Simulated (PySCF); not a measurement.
**Cl4Ga (SMILES [Cl][Ga-]([Cl])([Cl])[Cl]) (charge −1): density, localisation and related maps**

The calculation's input:

```
{"job": {"xc": "PBE", "basis": {"default": "pcSseg-1", "Ga": "x2c-TZVPall-2c"}, "rel": "so", "kind": "hnmr"}, "charge": -1, "multiplicity": 1}
Ga     0.012210    -0.020522    -0.005569
Cl    -0.086180    -0.086507     2.196582
Cl     2.120037    -0.016298    -0.649730
Cl    -0.980724     1.802456    -0.750007
Cl    -0.990492    -1.789610    -0.853386
```

Launched as:

```sh
OMP_NUM_THREADS=1 python heavy_run.py task.json out
```

Geometry: PBE0-D3(BJ)/def2-SVP.

These are results of PBE/pcSseg-1 Ga:x2c-TZVPall-2c, SCF density, gas phase, X2C in PySCF, not measurements.

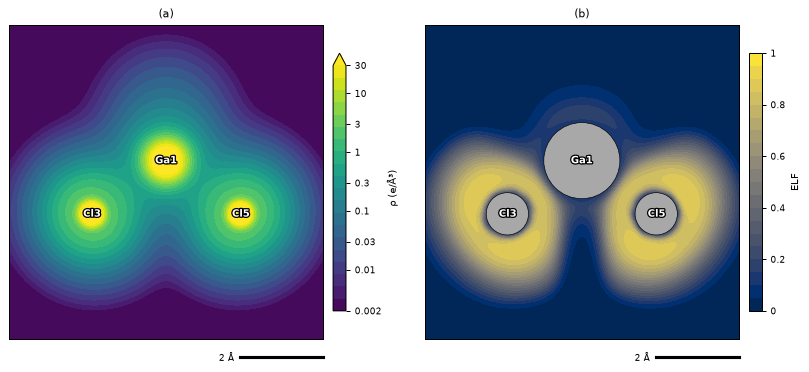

Figure 1. (a) electron density; (b) ELF on the plane of atoms Cl3, Ga1 and Cl5. Grey discs cover the atomic cores in the ELF map.

Describe what can be read from this map.

The plane passes through Ga and Cl nuclei. Ga–Cl (2.20 Å): the density is about 0.66 e/Å³ at the midpoint; the ELF peaks at about 0.85 in the valence shell of Cl, 0.9 Å from its nucleus, and is about 0.60 at the midpoint. The ELF also peaks beside Cl3 and Cl5, away from the bonds: lone-pair regions.

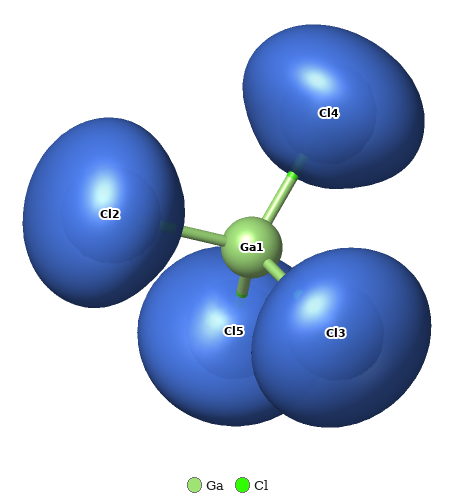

Figure 2. Isosurface of the ELF at 0.75 (blue), seen at a tilt. Only the valence region is drawn (cores and ρ < 0.01 e/Å³ removed).

Describe the localisation domains.

The ELF exceeds this value in four regions wrapped around Cl (the valence shell of each).

Timing: the PBE/pcSseg-1 Ga:x2c-TZVPall-2c NMR shielding run behind this (5 atoms in its input) took 24 s on one thread of Intel Xeon 6975P-C, with a peak memory of 0.8 GiB. The host was shared with other jobs.
